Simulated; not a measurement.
# C2H5S (charge -1): composite energy at a relaxed geometry

Aim: a composite energy at a relaxed geometry, for C2H5S (charge -1), run from a script. SMILES: CC[S-].

Program: the Python package of the program. The levels of theory stand in the script. These are calculated values, not measurements.

### Step 1. The system

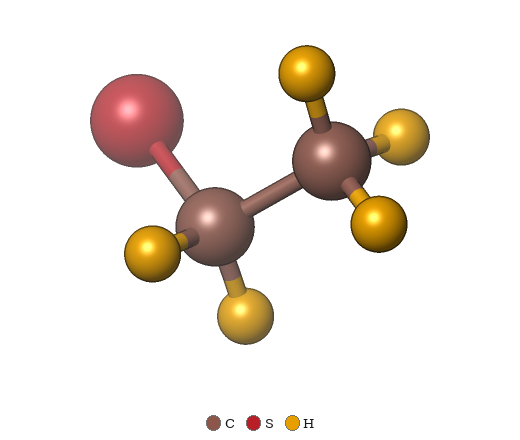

The starting structure, viewed from a chosen angle; carbon brown, sulfur red, hydrogen amber.

The script holds or builds the structure itself.

### Step 2. Script

The input, composite.py:

```python
import itertools
import warnings

import dft as az
from ase.data import atomic_numbers, covalent_radii
import numpy as np


def main() -> None:
    warnings.simplefilter('ignore', az.DeckWarning)

    molecule = (
        az.Crystal.molecule()
        .atom('C', [0.7641, 0.1349, 0.0637])
        .atom('C', [-0.7003, -0.2522, -0.1077])
        .atom('S', [-1.763, 1.1427, 0.4109])
        .atom('H', [1.0077, 0.3654, 1.1074])
        .atom('H', [1.4057, -0.6976, -0.2457])
        .atom('H', [1.0335, 1.0017, -0.551])
        .atom('H', [-0.8866, -1.1606, 0.4773])
        .atom('H', [-0.8611, -0.5344, -1.1549])
    )

    setup = molecule.calculation().basis(gaussian='def2-SVP').functional('r2scan').charge(-1)
    symbols = [site.symbol for site in molecule.cartesian_sites]
    start = np.array([site.position_ang for site in molecule.cartesian_sites], dtype=float)
    rep = setup.relax(force_tolerance=0.01, max_steps=100).run().report
    end = np.array(rep['positions_ang'])
    radius = [covalent_radii[atomic_numbers[s]] for s in symbols]
    span = lambda where, i, j: np.linalg.norm(where[i] - where[j])
    bonded = [(i, j) for i, j in itertools.combinations(range(len(symbols)), 2) if min(span(start, i, j), span(end, i, j)) < 1.2 * (radius[i] + radius[j])]
    print('pair        before    after (A)')
    for i, j in bonded:
        print(f'{symbols[i]}{i}-{symbols[j]}{j}'.ljust(10), f'{span(start, i, j):8.4f} {span(end, i, j):8.4f}')
    for first, second in list(itertools.combinations(bonded, 2)):
        shared = set(first) & set(second)
        if shared and symbols[(j := shared.pop())] != 'H':
            i, k = sorted((set(first) | set(second)) - {j})
            u, v = end[i] - end[j], end[k] - end[j]
            angle = np.degrees(np.arccos(np.clip(u @ v / np.linalg.norm(u) / np.linalg.norm(v), -1, 1)))
            print(f'final angle {symbols[i]}{i}-{symbols[j]}{j}-{symbols[k]}{k}: {angle:.2f} deg')

    minimum = az.Crystal.molecule()
    for symbol, place in zip(symbols, end):
        minimum = minimum.atom(symbol, place.tolist())
    at_minimum = minimum.calculation().charge(-1)
    level = lambda method, basis: at_minimum.basis(gaussian=basis).correlation(method).run().report
    small, large, cluster = level('mp2', 'cc-pVDZ'), level('mp2', 'cc-pVTZ'), level('ccsd_t', 'cc-pVDZ')
    corr = lambda each: (each['free_energy_ev'] - each['reference_energy_ev']) / 27.211386246
    mp2_limit = (27 * corr(large) - 8 * corr(small)) / 19
    pieces = {'HF / cc-pVTZ': large['reference_energy_ev'] / 27.211386246, 'MP2 correlation, DZ-TZ limit': mp2_limit, 'CCSD(T) - MP2 / cc-pVDZ': corr(cluster) - corr(small)}
    for name, value in pieces.items():
        print(f'{name:32s} {value:14.6f} Ha')
    print(f'{"sum":32s} {sum(pieces.values()):14.6f} Ha')
    print('T1 diagnostic', round(cluster['correlation']['coupled_cluster']['t1_diagnostic'], 4))


if __name__ == '__main__':
    main()
```

### Step 3. The calls as engine input

The package turns the script's settings into the engine's input (first run):

```yaml
crystal:
  periodic: [false, false, false]
  atoms:
    - { symbol: C, position_ang: [0.7641, 0.1349, 0.0637] }
    - { symbol: C, position_ang: [-0.7003, -0.2522, -0.1077] }
    - { symbol: S, position_ang: [-1.763, 1.1427, 0.4109] }
    - { symbol: H, position_ang: [1.0077, 0.3654, 1.1074] }
    - { symbol: H, position_ang: [1.4057, -0.6976, -0.2457] }
    - { symbol: H, position_ang: [1.0335, 1.0017, -0.551] }
    - { symbol: H, position_ang: [-0.8866, -1.1606, 0.4773] }
    - { symbol: H, position_ang: [-0.8611, -0.5344, -1.1549] }
basis:
  gaussian:
    orbitals: def2-SVP
hamiltonian:
  xc: r2scan
total_charge: -1.0
relax:
  f_tol: 0.01
  max_steps: 100
```

### Step 4. Launch

The run is started by

```sh
python composite.py
```

Standard output:

```text
pair        before    after (A)
C0-C1        1.5244   1.5328
C0-H3        1.0963   1.1044
C0-H4        1.0956   1.1154
C0-H5        1.0963   1.1044
C1-S2        1.8287   1.8134
C1-H6        1.0964   1.1163
C1-H7        1.0964   1.1163
final angle C1-C0-H3: 109.36 deg
final angle C1-C0-H4: 113.74 deg
final angle C1-C0-H5: 109.36 deg
final angle C0-C1-S2: 112.90 deg
final angle C0-C1-H6: 107.26 deg
final angle C0-C1-H7: 107.26 deg
final angle H3-C0-H4: 108.87 deg
final angle H3-C0-H5: 106.38 deg
final angle H4-C0-H5: 108.87 deg
final angle S2-C1-H6: 112.26 deg
final angle S2-C1-H7: 112.26 deg
final angle H6-C1-H7: 104.37 deg
HF / cc-pVTZ                        -476.216073 Ha
MP2 correlation, DZ-TZ limit          -0.592403 Ha
CCSD(T) - MP2 / cc-pVDZ               -0.055452 Ha
sum                                 -476.863928 Ha
T1 diagnostic 0.0092
```

Run time: 29 s. Hardware: 1 thread of Intel Xeon Platinum 8259CL at 2.50GHz (Skylake/Cascade Lake), shared host; peak memory 0.36 GiB.

Lines on the test bed's own set-up are left out of the output.

### Step 5. How the relaxation of run 0 went

Relaxation path:

| step | E - E(step 1) (eV) | largest force component (eV/Å) |
| --- | --- | --- |
| 1 | 0.0000 | 1.3533 |
| 2 | -0.0531 | 0.2790 |
| 3 | -0.0596 | 0.1992 |
| 4 | -0.0608 | 0.0945 |
| 5 | -0.0612 | 0.0035 |

Step 1 is the start.

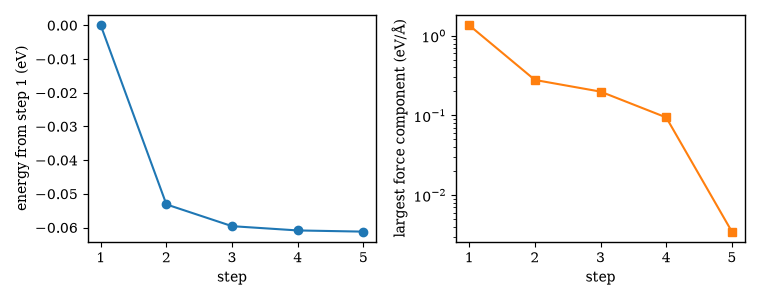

Energy and largest force along the relaxation.

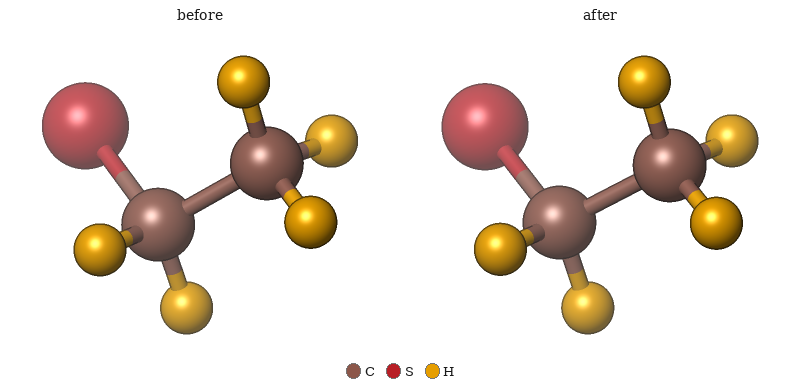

Before and after, at one scale.

Before: Bond lengths: C1–C2 1.524 Å, C2–S3 1.829 Å, C1–H4 1.096 Å, C1–H5 1.096 Å, C1–H6 1.096 Å, C2–H7 1.096 Å, C2–H8 1.096 Å. Angles: C1–C2–S3 109.4°, C1–C2–H7 108.3°, C1–C2–H8 108.3°, S3–C2–H7 112.5°, S3–C2–H8 112.5°, H7–C2–H8 105.7°, C2–C1–H4 112.0°, C2–C1–H5 109.7°, C2–C1–H6 112.0°, H4–C1–H5 107.4°, H4–C1–H6 108.2°, H5–C1–H6 107.4°.

After: Bond lengths: C1–C2 1.533 Å, C2–S3 1.813 Å, C1–H4 1.104 Å, C1–H5 1.115 Å, C1–H6 1.104 Å, C2–H7 1.116 Å, C2–H8 1.116 Å. Angles: C1–C2–S3 112.9°, C1–C2–H7 107.3°, C1–C2–H8 107.3°, S3–C2–H7 112.3°, S3–C2–H8 112.3°, H7–C2–H8 104.4°, C2–C1–H4 109.4°, C2–C1–H5 113.7°, C2–C1–H6 109.4°, H4–C1–H5 108.9°, H4–C1–H6 106.4°, H5–C1–H6 108.9°.

Run 0 is this relaxation; the runs after it count from 1.

### Step 6. Run by run

From the records of these 3 runs:

| run | basis | method | energy (eV) | iterations in all | CPU time (s) |
| --- | --- | --- | --- | --- | --- |
| 1 | cc-pVDZ | mp2 | -12968.9572 | 13 | 0.9 |
| 2 | cc-pVTZ | mp2 | -12973.3069 | 15 | 4.5 |
| 3 | cc-pVDZ | ccsd_t | -12970.4662 | 19 | 3.7 |

### Step 7. Results

| quantity | value |
| --- | --- |
| T1 diagnostic | 0.0092 |
| composite energy | -476.863928 Ha |
| runs compared | 3 |

In words: The dearest, run 2, took some 5 times as long as run 1. A T1 diagnostic under about 0.02 supports a single-reference treatment, as here. Run 0: The relaxation took 4 moves; the largest shift is 0.062 Å, of atom 5 (H). Caveats:
- The sum leaves out core correlation, relativity, the Hartree-Fock basis error and zero-point energy; a DZ-TZ extrapolation is rough.
- Inner cores stay frozen, so this is valence correlation.
- For Al to Cl the sets with a tight d function, cc-pV(X+d)Z, are usual.
- Anions want diffuse functions, which this basis lacks.
